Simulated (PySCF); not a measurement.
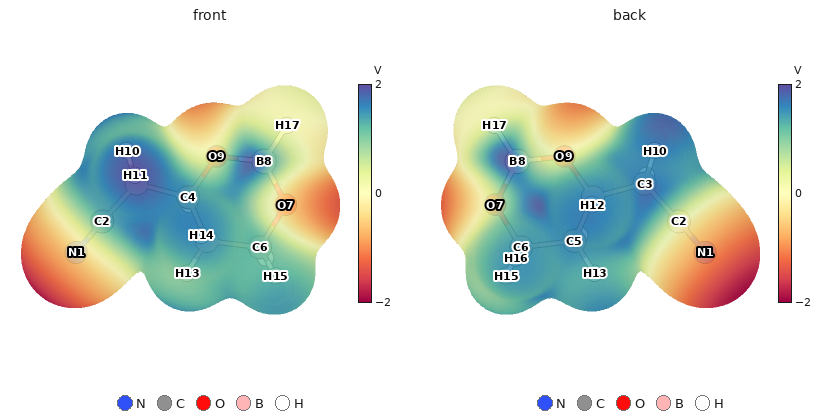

*C5H8BNO2. The electrostatic potential painted on the density surface at 0.004 e/bohr³, seen from the front and from behind; red is negative and blue positive.*

Geometry: PBE0-D3(BJ)/def2-SVP.

All numbers below come from CAM-B3LYP/def2-SVPD, SCF density, gas phase (PySCF 2.14.0).

Input

```
{"job": {"kind": "uv", "xc": "CAM-B3LYP", "basis": "def2-SVPD", "ip": true, "dynamic": false}, "charge": 0, "multiplicity": 1}
N      3.431024    -1.379045    -0.111932
C      2.722658    -0.476453     0.038030
C      1.791821     0.625676     0.226679
C      0.363192     0.148207     0.491220
C     -0.231690    -0.652533    -0.654873
C     -1.700715    -0.911022    -0.386619
O     -2.390531     0.288268    -0.100664
B     -1.734372     1.339834     0.445269
O     -0.403846     1.304812     0.748864
H      2.123121     1.244614     1.074755
H      1.800469     1.270016    -0.667504
H      0.371153    -0.476824     1.403529
H      0.311876    -1.600976    -0.784176
H     -0.120301    -0.079895    -1.592310
H     -2.184447    -1.378094    -1.257599
H     -1.821785    -1.604728     0.464319
H     -2.342736     2.353236     0.673085
```

Command:

```sh
OMP_NUM_THREADS=1 python probes_run.py task.json out
```

### Which sites attract a positive test charge, and which a negative one?

A positive charge is drawn to the negative regions and a negative charge to the positive ones. The most negative region (about −1.9 V, or −44 kcal/mol for a unit charge) lies over N1, the most positive (about +1.9 V, or +44 kcal/mol for a unit charge) over the B, C and H atoms. N1 is a likely acceptor of a hydrogen bond.

### What dipole moment does the calculation give?

Its dipole moment is 1.34 D.

Timing: the TDDFT CAM-B3LYP/def2-SVPD run behind this (17 atoms in its input) needed 6.6 min of wall time on one thread of Arm Neoverse V1, with a peak memory of 1.5 GiB. The host was shared with other jobs.
